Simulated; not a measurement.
**SiH2O (oxosilane): levels of theory compared**

Wanted: a comparison of 6 runs (HF/STO-3G, r2SCAN/STO-3G, revPBE/STO-3G, wB97X/STO-3G, MP2/STO-3G, CCSDT/STO-3G) of SiH2O (oxosilane). 

The calculation is run with an electronic-structure code.

### Step 1. The molecule

SiH2O: 4 atoms, total charge 0, spin state singlet. As SMILES, `O=[SiH2]`. The Si2–O1 distance was set to 2.274 Å, away from the relaxed value.

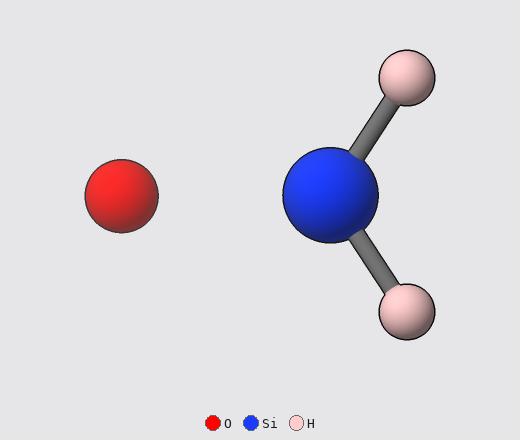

Viewed from a chosen angle; oxygen red, silicon blue, hydrogen pink.

### Step 2. A single-point energy at HF/STO-3G (run 1)

run.yaml reads:

```yaml
crystal:
  periodic: [false, false, false]
  atoms:
    - symbol: O
      position_ang: [-0.421445, 0.615343, 2.186774]
    - symbol: Si
      position_ang: [-0.006700, 0.009800, 0.034900]
    - symbol: H
      position_ang: [0.439900, -1.346000, -0.376200]
    - symbol: H
      position_ang: [-0.150000, 0.922700, -1.128300]
basis:
  gaussian:
    orbitals: STO-3G
hamiltonian:
  xc: hf
accuracy: high
```

Run with:

```
$ dft run run.yaml --threads 1 --pin off --max-ram 2610MiB --events-out events.jsonl --progress --plain --runs-dir runs
```

The log of the run:

```text
Warning: RAYON_NUM_THREADS=1 ignored (pool sized by the plan → 1); use --threads N
Functional definition: HF
  name "HF"
  exchange = exact_x
  correlation = 0
262 factors; integrals over basis functions are off by at most 2.8e-8 eV
mean field evaluation 1: about -9787.6931 eV, gradient 4.6e1 eV
mean field evaluation 2: about -9787.6931 eV, gradient 4.6e1 eV
mean field evaluation 4: about -9796.5236 eV, gradient 3.8e1 eV
mean field evaluation 8: about -9805.8965 eV, gradient 2.1e-1 eV
mean field evaluation 16: about -9805.8760 eV, gradient 2.6e-8 eV
mean field evaluation 32: about -9802.2979 eV, gradient 3.9e-1 eV
mean field -9805.87598877 eV, -360.3592959257 hartree, gradient 2.6e-8 eV, S^2 0.000000; 0 other end points of the search recorded, 0 dependent functions left out
reference -9805.87598877 eV, -360.3592959257 hartree; 12, 12 occupied and 4, 4 virtual orbitals, 262 factors
Total energy: -9805.87598877 eV, -360.3592959257 hartree
```

Wall time 0.1 s (1 thread of Arm Neoverse V1, shared host).

### Step 3. The energy at r2SCAN/STO-3G (run 2)

job.yaml reads:

```yaml
crystal:
  periodic: [false, false, false]
  atoms:
    - {symbol: O, position_ang: [-0.421445, 0.615343, 2.186774]}
    - {symbol: Si, position_ang: [-0.006700, 0.009800, 0.034900]}
    - {symbol: H, position_ang: [0.439900, -1.346000, -0.376200]}
    - {symbol: H, position_ang: [-0.150000, 0.922700, -1.128300]}
basis:
  gaussian: {orbitals: STO-3G}
hamiltonian: {xc: {name: r2SCAN}}
accuracy: high
```

Run with:

```
$ dft run job.yaml --threads 1 --pin off --max-ram 2610MiB --events-out events.jsonl --progress --plain --runs-dir runs
```

The log of the run:

```text
Warning: RAYON_NUM_THREADS=1 ignored (pool sized by the plan → 1); use --threads N
Functional definition: r2SCAN
  name "r2SCAN"
  parameter k0 = 0.174
  parameter k1 = 0.065
  parameter a1 = 4.9479
  exchange = r2scan_x(k0 = k0, k1 = k1, a1 = a1)
  correlation = r2scan_c
262 factors; integrals over basis functions are off by at most 2.8e-8 eV
mean field evaluation 1: about -9814.3297 eV, gradient 5.0e1 eV
mean field evaluation 2: about -9635.0598 eV, gradient 6.5e1 eV
mean field evaluation 4: about -9795.6528 eV, gradient 4.4e1 eV
mean field evaluation 8: about -9829.3393 eV, gradient 1.4e-1 eV
mean field evaluation 16: about -9819.9256 eV, gradient 1.6e1 eV
mean field -9829.33946480 eV, -361.2215627657 hartree, gradient 8.1e-9 eV, S^2 0.000000; 1 other end points of the search recorded, 0 dependent functions left out
reference -9829.33946511 eV, -361.2215627772 hartree; 12, 12 occupied and 4, 4 virtual orbitals, 262 factors
Total energy: -9829.33946511 eV, -361.2215627772 hartree
```

Run time: 3.9 s. Hardware: 1 thread of Arm Neoverse V1, shared host; peak memory 0.12 GiB.

Run 3 isn't shown in full; the table further down has it.

### Step 4. The energy at wB97X/STO-3G (run 4)

in.yaml reads:

```yaml
basis:
  gaussian:
    orbitals: STO-3G
crystal:
  periodic: [false, false, false]
  atoms:
    - symbol: O
      position_ang: [-0.421445, 0.615343, 2.186774]
    - symbol: Si
      position_ang: [-0.006700, 0.009800, 0.034900]
    - symbol: H
      position_ang: [0.439900, -1.346000, -0.376200]
    - symbol: H
      position_ang: [-0.150000, 0.922700, -1.128300]
hamiltonian:
  xc: {name: wB97X}
accuracy: high
```

Run with:

```
$ dft run in.yaml --threads 1 --pin off --max-ram 2610MiB --events-out events.jsonl --progress --plain --runs-dir runs
```

The log of the run:

```text
Warning: RAYON_NUM_THREADS=1 ignored (pool sized by the plan → 1); use --threads N
Functional definition: wB97X
  name "wB97X"
  parameter omega = 0.3/bohr
  parameter cx = 0.157706
  parameter cx1 = 0.726479
  parameter cx2 = 1.04760
  parameter cx3 = -5.70635
  parameter cx4 = 13.2794
  parameter css1 = -4.33879
  parameter css2 = 18.2308
  parameter css3 = -31.7430
  parameter css4 = 17.2901
  parameter cos1 = 2.37031
  parameter cos2 = -11.3995
  parameter cos3 = 6.58405
  parameter cos4 = -3.78132
  exchange = spin_sum(e_x_unif_sr(omega)*poly(b97_u_x, 1 - cx, cx1, cx2, cx3, cx4)) + cx*exact_x_sr(omega)
      + exact_x_lr(omega)
  correlation = spin_sum(e_c_pw_same_spin*poly(b97_u_same, 1, css1, css2, css3, css4))
      + integral(e_c_pw_opposite_spin*poly(b97_u_opposite, 1, cos1, cos2, cos3, cos4))
262 factors; integrals over basis functions are off by at most 2.8e-8 eV
119 factors; integrals over basis functions are off by at most 9.8e-10 eV
mean field evaluation 1: about -9812.6304 eV, gradient 4.9e1 eV
mean field evaluation 2: about -9649.6643 eV, gradient 9.7e1 eV
mean field evaluation 4: about -9811.2873 eV, gradient 5.0e1 eV
mean field evaluation 8: about -9829.2327 eV, gradient 1.4e-1 eV
mean field -9829.23304554 eV, -361.2176519302 hartree, gradient 2.0e-8 eV, S^2 0.000000; 0 other end points of the search recorded, 0 dependent functions left out
reference -9829.23304415 eV, -361.2176518792 hartree; 12, 12 occupied and 4, 4 virtual orbitals, 262 factors
Total energy: -9829.23304415 eV, -361.2176518792 hartree
```

It took 3.3 s on 1 thread of Arm Neoverse V1, shared host; peak memory 0.2 GiB.

Run 5 isn't shown in full; the table further down has it.

### Step 5. A single-point energy at CCSDT/STO-3G (run 6)

molecule.yaml reads:

```yaml
crystal:
  periodic: [false, false, false]
  atoms:
    - {symbol: O, position_ang: [-0.421445, 0.615343, 2.186774]}
    - {symbol: Si, position_ang: [-0.006700, 0.009800, 0.034900]}
    - {symbol: H, position_ang: [0.439900, -1.346000, -0.376200]}
    - {symbol: H, position_ang: [-0.150000, 0.922700, -1.128300]}
basis:
  gaussian:
    orbitals: STO-3G
scf:
  omitted_lower_state_checks: [cluster_reference, increment]
correlation:
  method: ccsdt
  frozen_orbitals: {H: 0, O: 1, Si: 5}
accuracy: high
```

Run with:

```
$ dft run molecule.yaml --threads 1 --pin off --max-ram 2610MiB --events-out events.jsonl --progress --plain --runs-dir runs
```

The log of the run:

```text
Warning: RAYON_NUM_THREADS=1 ignored (pool sized by the plan → 1); use --threads N
[... 14 lines left out ...]
6 core orbitals not correlated: weight in the atoms' cores, before any rotation towards them, 1.000 or more for the frozen orbitals, at most 0.000 for the correlated occupied ones
[... 195 lines left out ...]
Total energy: -9807.69421646 eV, -360.4261145611 hartree
Checks for a lower state left out: cluster_reference, increment
```

It took 0.56 s on 1 thread of Arm Neoverse V1, shared host.

### Step 6. All runs side by side

```csv
run,level,frozen core orbitals,energy (Eh),wall time
1,HF/STO-3G,–,-360.359296,0.1 s
2,r2SCAN/STO-3G,–,-361.221563,3.9 s
3,revPBE/STO-3G,–,-361.213302,1.2 s
4,wB97X/STO-3G,–,-361.217652,3.3 s
5,MP2/STO-3G,6,-360.411838,0.16 s
6,CCSDT/STO-3G,6,-360.426115,0.56 s
```

### Step 7. What came out

```
                                          quantity          value
                               run 6: total energy  -360.42611 Eh
run 6: correlation energy (6 core orbitals frozen)      -66.8 mEh
                              run 6: T1 diagnostic          0.067
```

**Reading.** Below the HF energy at the same shape and in the same basis (STO-3G): MP2 -52.5 mEh; CCSDT -66.8 mEh. Totals of different functionals can't be ranked against each other. In run 6 the T1 diagnostic is large, so a single reference may not serve. In runs 1, 2, 3, 4, 5, 6 the basis is minimal, so dipoles, gaps and forces are rough. All runs together took 9.3 s, the longest 3.9 s.
